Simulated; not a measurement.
# GeH6OSe: the cost of one run

Program: an electronic-structure code. Level of theory: RKS PBE0-D4/def2-SVP. These are calculated values, not measurements.

### Step 1. The starting structure

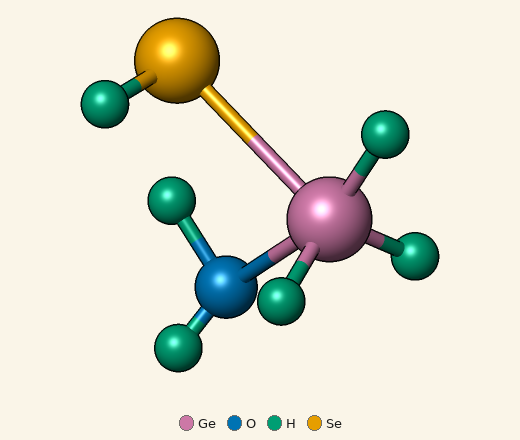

The starting structure, seen from a chosen angle (germanium pink, oxygen blue, hydrogen teal, selenium amber).

As a file:

```xyz
9

Ge   -0.7577    0.0275   -0.7582
O     0.1748    1.1630    0.8510
H    -0.8998   -0.9130   -1.9734
H    -1.7543   -0.4706    0.2563
H    -0.9322    1.4113   -1.3053
H     1.2530    0.4992    0.7957
Se    1.7807   -1.0740   -0.3061
H    -0.0597    1.3111    1.7666
H     1.1951   -1.9545    0.6733
```

### Step 2. A restrained relaxation towards end A

Springs on the bonds that form and break draw the guess towards this end; the thresholds are loose.

The input, input.yaml:

```yaml
crystal:
  periodic: [false, false, false]
  atoms:
    - { symbol: Ge, position_ang: [-0.7577, 0.0275, -0.7582] }
    - { symbol: O, position_ang: [0.1748, 1.163, 0.851] }
    - { symbol: H, position_ang: [-0.8998, -0.913, -1.9734] }
    - { symbol: H, position_ang: [-1.7543, -0.4706, 0.2563] }
    - { symbol: H, position_ang: [-0.9322, 1.4113, -1.3053] }
    - { symbol: H, position_ang: [1.253, 0.4992, 0.7957] }
    - { symbol: Se, position_ang: [1.7807, -1.074, -0.3061] }
    - { symbol: H, position_ang: [-0.0597, 1.3111, 1.7666] }
    - { symbol: H, position_ang: [1.1951, -1.9545, 0.6733] }
basis:
  gaussian: { orbitals: def2-SVP }
hamiltonian:
  xc: pbe0
  dispersion: d4
relax:
  f_tol: 0.15
  max_steps: 25
  restrain:
    - { distance: [0, 6], at: 3.7, k: 30.0 }
    - { distance: [5, 1], at: 2.27, k: 30.0 }
    - { distance: [0, 1], at: 1.86, k: 30.0 }
    - { distance: [5, 6], at: 1.51, k: 30.0 }
output:
  orbitals: {}
```

Command:

```console
> dft run input.yaml --threads 2 --pin off --max-ram 3072MiB --backend cpu --events-out ev --progress --plain --runs-dir out
```

Q: Estimate wall time and peak memory on 2 threads of Arm Neoverse V2, shared host.

About 62 s, with a peak of 0.27 GiB.
